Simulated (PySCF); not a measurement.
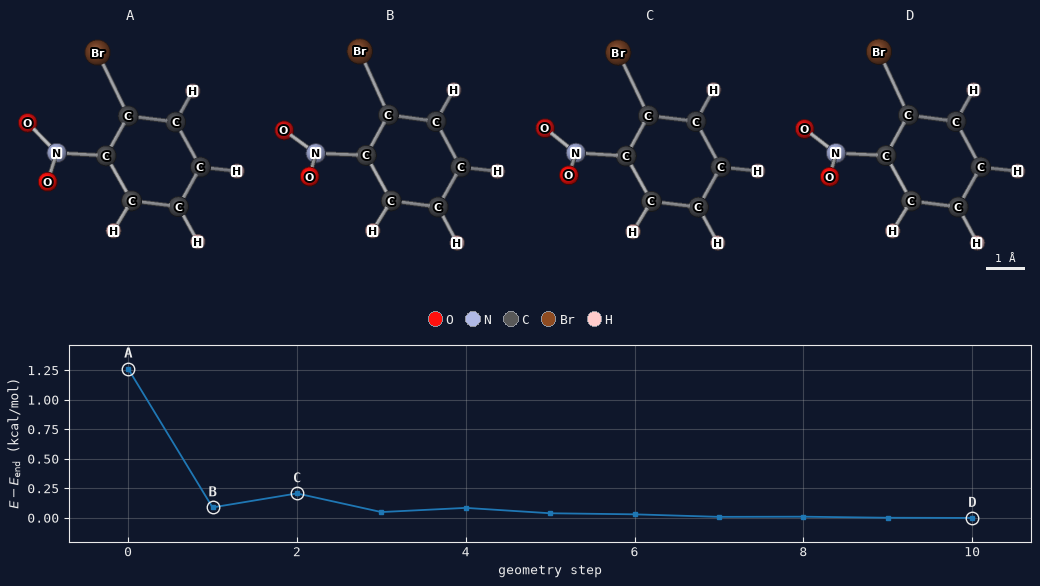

Frames of a relaxation of C6H4BrNO2, marked on the history of the run. A ball-and-stick model, seen at a tilt.

The start comes from GFN2-xTB.

Computed with PBE0-D3(BJ)/def2-SVP geometry optimisation, gas phase in PySCF 2.14.0, density-fitted response routines. 

> What happens along the run?

After 10 geometry steps the energy has fallen by 1.26 kcal/mol. The atom that moves furthest after the best rigid fit is an O atom (0.21 Å). Largest moves by element: O 0.21 Å, Br 0.05 Å, H 0.05 Å, C 0.03 Å, N 0.02 Å. Near-neighbour distances that change, for instance: Br–O 2.824 → 2.986 Å, C–N 1.445 → 1.469 Å, Br–C 1.893 → 1.876 Å, C–H 1.079 → 1.091 Å. From step 0 to 1: an O atom moves most (0.26 Å), energy −1.18 kcal/mol. From step 1 to 2: an O atom moves most (0.06 Å), energy +0.12 kcal/mol. From step 2 to 10: an O atom moves most (0.05 Å), energy −0.21 kcal/mol.

Run time: the PBE0-D3(BJ)/def2-SVP geometry optimisation behind this (14 atoms in its input) took 2.5 min (wall time) on one thread of Intel Xeon 6975P-C, with a peak memory of 0.82 GiB. The host was shared with other jobs.
